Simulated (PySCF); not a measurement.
**C₃H₇FO₃S: runs on many settings**

Aim: see how C₃H₇FO₃S (`CO[C@H](F)S(C)(=O)=O`) answers to the choice of functional, basis, grid and SCF options, and what happens with inputs that are wrong on purpose.

Programs: PySCF 2.14.0, with density-fitted response routines of our own. Each step states its level of theory. These are calculated values for one molecule in the gas phase, unless marked as measured. Atoms count from 0, in the outputs and in this text.

### 1 Starting geometry

15 atoms, charge 0, multiplicity 1; geometry from: GFN2-xTB.

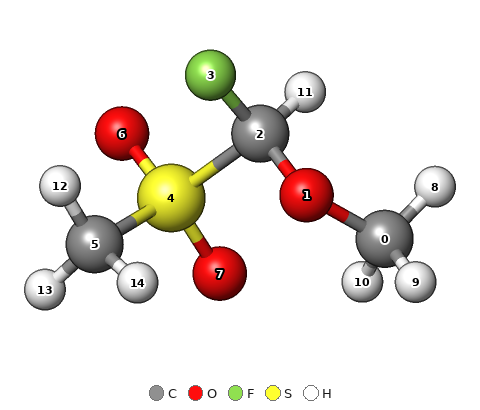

As it starts; carbon grey, oxygen red, fluorine green, sulfur yellow, hydrogen white, atoms numbered.

### 2 Spin-spin couplings: PBE0/6-31G*

The job: settings as JSON, then the geometry in Å.

```
{"job": {"kind": "j", "xc": "PBE0", "basis": "6-31G*", "scf": {"damp": 0.3}}, "charge": 0, "multiplicity": 1}
C     -2.141874     0.337135    -0.202094
O     -1.112627     0.626938     0.734806
C     -0.402174    -0.460664     1.149566
F      0.199562    -0.157653     2.323138
S      1.001684    -0.778912    -0.049988
C      1.989180     0.726659     0.100514
O      1.756816    -1.916311     0.386848
O      0.412706    -0.833923    -1.361816
H     -2.853067    -0.381360     0.216304
H     -2.640810     1.285543    -0.386216
H     -1.718631    -0.055520    -1.129044
H     -0.996376    -1.376775     1.282212
H      2.405358     0.748123     1.098487
H      2.769728     0.681582    -0.648118
H      1.326111     1.563130    -0.076100
```

Level: PBE0/6-31G* indirect spin-spin coupling, non-relativistic, gas phase.

Started as:

```
OMP_NUM_THREADS=1 python probes_run.py task.json out
```

This one command runs all jobs of the session in turn.

Output:

```text
damping 0.30 in the first 6 cycles
final grid: 128208 points
cycle   1  E = -841.2010003224  dE =  1.822e+00  |g| = 1.289e+00  |ddm| = 3.883e+00
cycle   2  E = -841.2331956849  dE = -3.220e-02  |g| = 1.228e+00  |ddm| = 2.161e+00
cycle   3  E = -841.2824955382  dE = -4.930e-02  |g| = 1.106e+00  |ddm| = 1.986e+00
cycle   4  E = -841.2887398186  dE = -6.244e-03  |g| = 1.095e+00  |ddm| = 1.922e+00
cycle   5  E = -841.3218055472  dE = -3.307e-02  |g| = 1.006e+00  |ddm| = 1.855e+00
cycle   6  E = -840.6777679540  dE =  6.440e-01  |g| = 2.071e+00  |ddm| = 2.908e+00
cycle   7  E = -839.6442847409  dE =  1.033e+00  |g| = 3.023e+00  |ddm| = 4.326e+00
cycle   8  E = -841.5128284618  dE = -1.869e+00  |g| = 1.443e-01  |ddm| = 2.418e+00
cycle   9  E = -841.5154174509  dE = -2.589e-03  |g| = 9.999e-02  |ddm| = 2.325e-01
cycle  10  E = -841.5174194380  dE = -2.002e-03  |g| = 2.751e-02  |ddm| = 1.109e-01
cycle  11  E = -841.5175479618  dE = -1.285e-04  |g| = 9.768e-03  |ddm| = 3.038e-02
cycle  12  E = -841.5175663187  dE = -1.836e-05  |g| = 3.136e-03  |ddm| = 1.101e-02
cycle  13  E = -841.5175681408  dE = -1.822e-06  |g| = 8.074e-04  |ddm| = 3.036e-03
cycle  14  E = -841.5175682694  dE = -1.285e-07  |g| = 2.245e-04  |ddm| = 7.473e-04
cycle  15  E = -841.5175682794  dE = -1.005e-08  |g| = 4.812e-05  |ddm| = 2.349e-04
cycle  16  E = -841.5175682800  dE = -5.612e-10  |g| = 1.485e-05  |ddm| = 6.730e-05
converged SCF energy = -841.5175682800

Indirect spin-spin couplings (Hz)
  i      j    bonds     total        FC       PSO       DSO        SD
  0 C    1 O    1     10.320    11.899    -1.436    -0.143         -
  0 C    2 C    2     -1.068    -0.914    -0.183     0.030         -
  0 C    3 F    3      4.158     5.063    -1.185    -0.380     0.660
  0 C    4 S    3     -0.250    -0.258     0.005     0.003         -
  0 C    7 O    4     -2.494    -2.533     0.074    -0.035         -
  0 C    8 H    1    146.679   145.706     0.092     0.881         -
  0 C    9 H    1    151.762   150.891     0.037     0.834         -
  0 C   10 H    1    157.279   156.406    -0.065     0.938         -
  0 C   11 H    3      3.788     3.674    -0.074     0.189         -
  1 O    2 C    1     12.860    10.104     2.966    -0.210         -
  1 O    3 F    2    -50.097   -44.375    -3.259    -0.067    -2.395
  1 O    5 C    3     -0.330    -0.266    -0.042    -0.022         -
  1 O    8 H    2     -1.628    -1.132    -0.554     0.058         -
  1 O    9 H    2    -11.404   -10.722    -0.672    -0.010         -
  1 O   10 H    2     -2.003    -1.562    -0.458     0.017         -
  1 O   11 H    2     -1.708    -1.907     0.159     0.040         -
  1 O   14 H    4     -0.361    -0.306     0.219    -0.274         -
  2 C    3 F    1   -236.388  -242.695    -4.346     1.320     9.334
  2 C    4 S    1     12.196    12.415    -0.315     0.096         -
  2 C    5 C    2     10.975    10.917     0.021     0.037         -
  2 C    6 O    2     -2.630    -2.738     0.105     0.003         -
  2 C    7 O    2     -2.208    -2.404     0.203    -0.007         -
  2 C    8 H    3      2.640     2.606    -0.186     0.219         -
  2 C    9 H    3     10.597    10.760     0.292    -0.455         -
  2 C   10 H    3      0.588     0.527    -0.155     0.216         -
  2 C   11 H    1    188.841   187.975    -0.861     1.727         -
  2 C   12 H    3     -1.118    -1.105    -0.111     0.098         -
  2 C   13 H    3      2.134     2.370     0.149    -0.385         -
  2 C   14 H    3     -1.086    -1.146    -0.171     0.231         -
  3 F    4 S    2     23.204    22.761    -1.681     0.078     2.045
  3 F    5 C    3     -1.563    -1.474    -0.055     0.153    -0.186
  3 F    6 O    3      0.634    -0.485     0.655     0.001     0.464
  3 F    7 O    3     -2.928    -0.604     0.556     0.278    -3.157
  3 F    8 H    4     -0.380    -0.245     0.729    -0.862    -0.002
  3 F    9 H    4     -1.087    -0.609     0.725    -1.369     0.166
  3 F   10 H    4     -1.401    -0.037     0.070    -1.421    -0.013
  3 F   11 H    2     41.791    42.783     2.127    -0.272    -2.847
  3 F   12 H    4      3.501     3.479    -1.575     1.531     0.066
  3 F   13 H    4      1.615     2.161     0.648    -1.177    -0.017
  4 S    5 C    1      0.821     1.601    -0.850     0.071         -
  4 S    8 H    4      0.652     0.664     0.022    -0.033         -
  4 S    9 H    4      0.161     0.179     0.047    -0.065         -
  4 S   10 H    4      0.794     0.816    -0.087     0.065         -
  4 S   11 H    2      7.435     7.396    -0.028     0.068         -
  4 S   12 H    2     -1.092    -1.097    -0.054     0.059         -
  4 S   13 H    2     -1.973    -1.918    -0.103     0.048         -
  4 S   14 H    2     -1.028    -1.044    -0.050     0.066         -
  5 C    6 O    2     -0.685    -1.531     0.810     0.036         -
  5 C    7 O    2     -0.925    -1.747     0.791     0.031         -
  5 C   11 H    3      1.828     2.054     0.249    -0.475         -
  5 C   12 H    1    150.596   149.022     0.613     0.961         -
  5 C   13 H    1    154.524   152.987     0.615     0.922         -
  5 C   14 H    1    150.240   148.645     0.619     0.977         -
  6 O   11 H    3      0.212     0.256    -0.026    -0.019         -
  6 O   12 H    3     -0.075    -0.040    -0.029    -0.007         -
  6 O   13 H    3      0.190     0.045     0.067     0.078         -
  6 O   14 H    3     -0.941    -1.484     0.170     0.372         -
  7 O    9 H    5     -0.305    -0.284    -0.072     0.051         -
  7 O   10 H    5      0.286     0.535     0.192    -0.442         -
  7 O   11 H    3      0.223     0.219    -0.037     0.041         -
  7 O   12 H    3     -1.094    -1.617     0.156     0.367         -
  7 O   13 H    3      0.179     0.044     0.107     0.028         -
  7 O   14 H    3     -0.108    -0.070    -0.043     0.005         -
  8 H    9 H    2    -15.493   -14.306     1.175    -2.362         -
  8 H   10 H    2    -12.010   -11.041     1.024    -1.993         -
  8 H   11 H    4      0.843     0.036    -1.373     2.180         -
  8 H   12 H    6     -0.535    -0.005     0.694    -1.224         -
  8 H   13 H    6     -0.600    -0.007     0.702    -1.296         -
  8 H   14 H    6     -0.350     0.000     0.601    -0.952         -
  9 H   10 H    2    -15.076   -13.997     1.107    -2.186         -
  9 H   11 H    4     -0.928    -0.273     0.966    -1.621         -
  9 H   12 H    6     -0.402    -0.001     0.522    -0.923         -
  9 H   13 H    6     -0.418    -0.031     0.458    -0.845         -
 10 H   11 H    4      0.566     0.491    -0.303     0.378         -
 10 H   12 H    6     -0.570    -0.002     0.538    -1.107         -
 10 H   13 H    6     -0.370    -0.017     0.285    -0.638         -
 10 H   14 H    6      0.193    -0.001    -0.366     0.560         -
 11 H   12 H    4     -1.135    -0.408     0.804    -1.531         -
 11 H   13 H    4      0.351     1.428     0.979    -2.056         -
 11 H   14 H    4     -1.119    -0.350     0.875    -1.643         -
 12 H   13 H    2    -16.530   -15.730     1.350    -2.151         -
 12 H   14 H    2    -15.103   -14.341     1.248    -2.009         -
 13 H   14 H    2    -16.772   -15.987     1.320    -2.105         -
```

Run time: 44 s. Hardware: 1 thread of Arm Neoverse V1, shared host; peak memory 0.74 GiB.

The basis is not made for couplings: without tight functions at the nuclei these values are rough.

Couplings of 1 Hz or more over one to four bonds, nine at most for each number, with means over like pairs (isotopes 13C, 19F, 1H, 17O, 33S):

```
   pair  bonds  J (Hz)  Fermi contact (Hz)  dihedral (°)
  C2–F3      1  -236.4              -242.7             –
 C2–H11      1   188.8               188.0             –
  C0–H8      1   151.9               151.0             –
 C5–H12      1   151.8               150.2             –
  O1–C2      1    12.9                10.1             –
  C2–S4      1    12.2                12.4             –
  C0–O1      1    10.3                11.9             –
  O1–F3      2   -50.1               -44.4             –
 F3–H11      2    41.8                42.8             –
  F3–S4      2    23.2                22.8             –
H12–H13      2   -16.1               -15.4             –
  H8–H9      2   -14.2               -13.1             –
  C2–C5      2    11.0                10.9             –
 S4–H11      2     7.4                 7.4             –
  O1–H8      2    -5.0                -4.5             –
  C2–O6      2    -2.6                -2.7             –
  C2–H8      3     4.6                 4.6             –
  C0–F3      3     4.2                 5.1          -159
 C0–H11      3     3.8                 3.7           -37
  F3–O7      3    -2.9                -0.6          -169
 C5–H11      3     1.8                 2.1          -171
  F3–C5      3    -1.6                -1.5           -54
  C0–O7      4    -2.5                -2.5             –
 F3–H12      4     1.7                 1.9             –
```

Means hide unlike values in this fixed geometry: O1–H8 from -11.4 to -1.6 Hz; C2–H8 from 0.6 to 10.6 Hz. They hold only if the pairs exchange fast.

The spin-dipole term was solved for some atoms only; pairs without it lack that part.

The response was solved for the nuclei of C, F, H alone, so couplings that need other nuclei can be missing.

Quadrupole couplings from the field gradients of the same density:

```
atom  isotope  eQq/h (MHz)     η
  O1      17O        -10.4  0.98
  O7      17O       -7.765  0.08
  O6      17O       -7.587  0.12
  S4      33S        1.395  0.69
```

### 3 Excited states and response: SCAN/aug-cc-pVDZ

The job, as its differences from that of step 2:

```diff
@@ -1,2 +1,2 @@
-{"job": {"kind": "j", "xc": "PBE0", "basis": "6-31G*", "scf": {"damp": 0.3}}, "charge": 0, "multiplicity": 1}
+{"job": {"kind": "uv", "xc": "SCAN", "basis": "aug-cc-pVDZ", "nstates": 6, "ntriplets": 5, "tda": false, "scf": {"level_shift": 0.9, "max_cycle": 75}}, "charge": 0, "multiplicity": 1}
 C     -2.141874     0.337135    -0.202094
```

With the program's defaults for keys left out, this is: SCAN/aug-cc-pVDZ.

Output:

```text
NotImplementedError: meta-GGA kernel
```

Run time: 2.8 min. Hardware: 1 thread of Arm Neoverse V1, shared host; peak memory 0.73 GiB.

Why it failed: This response code has no terms for the kinetic-energy density, so it refuses meta-GGA functionals here. The remedy is to take a GGA or a hybrid, or another code.

### 4 Shielding tensors: PBE0/pcSseg-1

The job, as its differences from that of step 3:

```diff
@@ -1,2 +1,2 @@
-{"job": {"kind": "uv", "xc": "SCAN", "basis": "aug-cc-pVDZ", "nstates": 6, "ntriplets": 5, "tda": false, "scf": {"level_shift": 0.9, "max_cycle": 75}}, "charge": 0, "multiplicity": 1}
+{"job": {"kind": "nmr", "xc": "PBE0", "basis": "pcSseg-1", "pop": true, "scf": {"conv": 1e-07}}, "charge": 0, "multiplicity": 1}
 C     -2.141874     0.337135    -0.202094
```

Method: GIAO PBE0/pcSseg-1 NMR shielding, non-relativistic, gas phase.

Output:

```text
final grid: 128208 points
cycle   1  E = -841.1684167544  dE =  1.833e+00  |g| = 1.323e+00  |ddm| = 3.571e+00
cycle   2  E = -840.3014994126  dE =  8.669e-01  |g| = 2.545e+00  |ddm| = 2.882e+00
cycle   3  E = -841.4721993961  dE = -1.171e+00  |g| = 2.078e-01  |ddm| = 2.135e+00
cycle   4  E = -841.4785200951  dE = -6.321e-03  |g| = 1.256e-01  |ddm| = 2.726e-01
cycle   5  E = -841.4812373997  dE = -2.717e-03  |g| = 2.561e-02  |ddm| = 9.334e-02
cycle   6  E = -841.4813561155  dE = -1.187e-04  |g| = 7.961e-03  |ddm| = 2.315e-02
cycle   7  E = -841.4813653045  dE = -9.189e-06  |g| = 3.490e-03  |ddm| = 7.389e-03
cycle   8  E = -841.4813674377  dE = -2.133e-06  |g| = 6.729e-04  |ddm| = 2.834e-03
cycle   9  E = -841.4813675125  dE = -7.477e-08  |g| = 2.900e-04  |ddm| = 7.203e-04
converged SCF energy = -841.4813675125

GIAO shielding tensors (ppm)
atom      isotropic    diamagn.    paramagn.     s11        s22        s33       span
  0 C      127.172     246.381    -119.209     96.816    101.343    183.357     86.541
  1 O      265.673     399.254    -133.581    201.082    274.866    321.071    119.989
  2 C       63.040     250.002    -186.962     49.443     62.294     77.384     27.941
  3 F      325.792     473.479    -147.687    255.752    348.280    373.344    117.591
  4 S      179.166    1052.477    -873.311     36.316    189.273    311.910    275.594
  5 C      148.781     256.768    -107.987    122.705    132.243    191.394     68.689
  6 O      123.339     396.599    -273.259     58.409    115.280    196.329    137.920
  7 O      131.709     402.939    -271.230     77.496    115.459    202.172    124.676
  8 H       28.221      28.955      -0.735     24.387     25.876     34.399     10.012
  9 H       27.716      28.851      -1.135     23.951     25.172     34.026     10.075
 10 H       26.857      30.631      -3.774     20.753     28.487     31.332     10.578
 11 H       26.333      31.005      -4.672     23.705     26.904     28.391      4.686
 12 H       29.200      29.837      -0.637     25.499     27.791     34.310      8.811
 13 H       29.144      28.482       0.662     26.652     26.934     33.845      7.194
 14 H       28.954      32.353      -3.399     24.948     28.781     33.132      8.184
```

Wall time 41 s (1 thread of Arm Neoverse V1, shared host); peak memory 0.8 GiB.

Shifts follow as δ = σ(reference) − σ, with reference shieldings (ppm) from runs at the same level and on the same kind of geometry: 1H TMS 31.72, 13C TMS 186.9, 19F CFCl3 170.9, 17O H2O 336.1, 33S CS2 504. The references are single molecules in the gas phase, so shifts against H2O, NH3, PH3, H3PO4 or CFCl3 are not on the usual liquid scales and can be off by tens of ppm. Atoms listed in one row are averaged.

```
        atoms                                    environment  σ (ppm)  δ (ppm)  δ scaled to CDCl3
           C2                 sp3 CH bonded to F and O and S     63.0    123.9              114.6
           C0                      methyl carbon bonded to O    127.2     59.8               56.4
           C5                      methyl carbon bonded to S    148.8     38.1               30.9
          H11  hydrogen on an sp3 CH bonded to F and O and S    26.33     5.38               5.18
  H8, H9, H10        hydrogen on a methyl carbon bonded to O    27.60     4.12               3.99
H12, H13, H14        hydrogen on a methyl carbon bonded to S    29.10     2.62               2.57
           O6                                     S=O oxygen    123.3    212.7                  –
           O7                                     S=O oxygen    131.7    204.4                  –
           O1                                   ether oxygen    265.7     70.4                  –
           F3                      fluorine on an sp3 carbon    325.8   -154.8                  –
           S4                                 sulfone sulfur      179      325                  –
```

The scaled column applies a straight-line fit of computed shieldings to shifts measured in CDCl3, with any fitted terms for Cl, Br or S neighbours; 19F shifts take a fit of their own (root-mean-square error 0.16 ppm for H, 1.9 ppm for C).

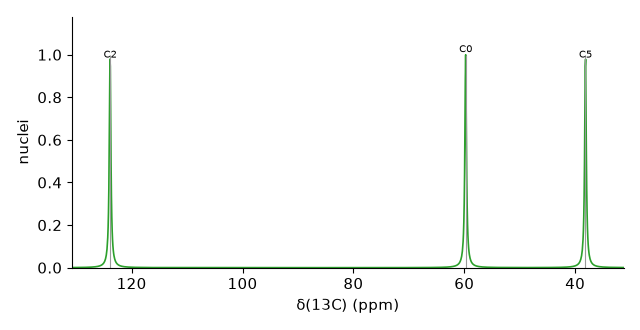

13C lines at the computed shifts, without couplings. Lines are broadened to a width of 0.34 ppm (Lorentzian).

The run also stored atomic charges by several schemes (e):

```
atoms  Mulliken    IAO  Hirshfeld  ESP fit
   C0     -0.06  -0.22      -0.04    -0.15
   O1     -0.48  -0.37      -0.13    -0.24
   C2      0.32   0.18       0.12     0.11
   F3     -0.29  -0.29      -0.09    -0.17
   S4      0.92   1.95       0.50     0.95
   C5     -0.37  -0.64      -0.12    -0.53
   O6     -0.52  -0.88      -0.32    -0.52
   O7     -0.55  -0.90      -0.31    -0.51
```

Mulliken charges:

C0 -0.06; O1 -0.48; C2 0.32; F3 -0.29; S4 0.92; C5 -0.37; O6 -0.52; O7 -0.55; H8 0.11; H9 0.13; H10 0.15; H11 0.13; H12 0.17; H13 0.18; H14 0.16

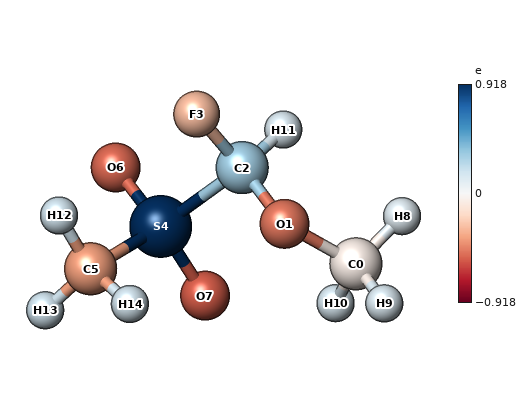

Mulliken charges, as colours on the atoms.

Mayer bond orders: C0–O1 0.87, O1–C2 0.99, C2–F3 0.94, C2–S4 0.76, S4–C5 0.88, S4–O6 1.75, S4–O7 1.69.

The fields below are evaluated on a grid from the run's orbitals.

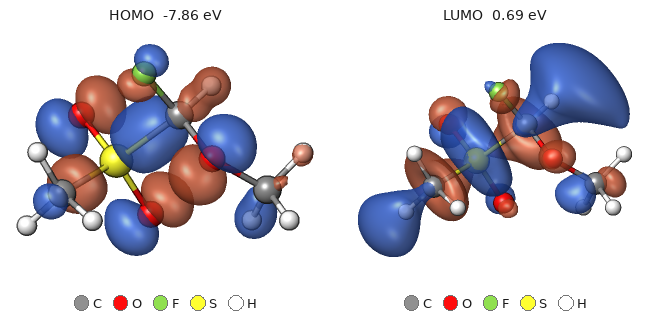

PBE0/pcSseg-1 orbitals near the gap, drawn at the value that encloses 70 % of each; the two colours are the two signs.

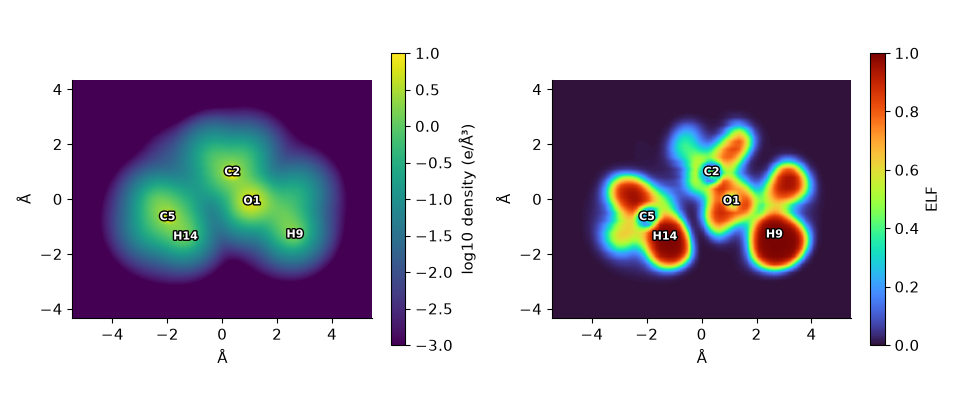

Density (left) and ELF (right) in a plane through or near 5 of the atoms.

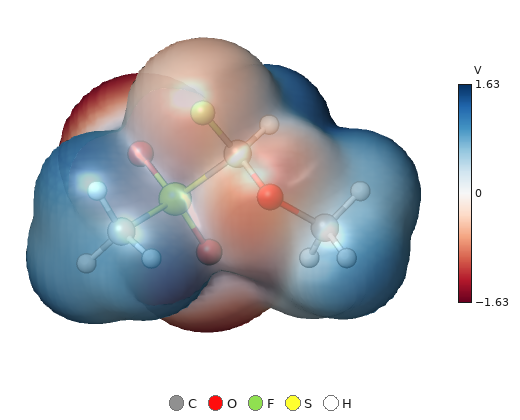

Electrostatic potential on the surface of density 0.002 e/bohr³; red is low, blue high. It runs from -1.63 V near O6 to 1.52 V near H11.

(Continued in part 2 of 2.)
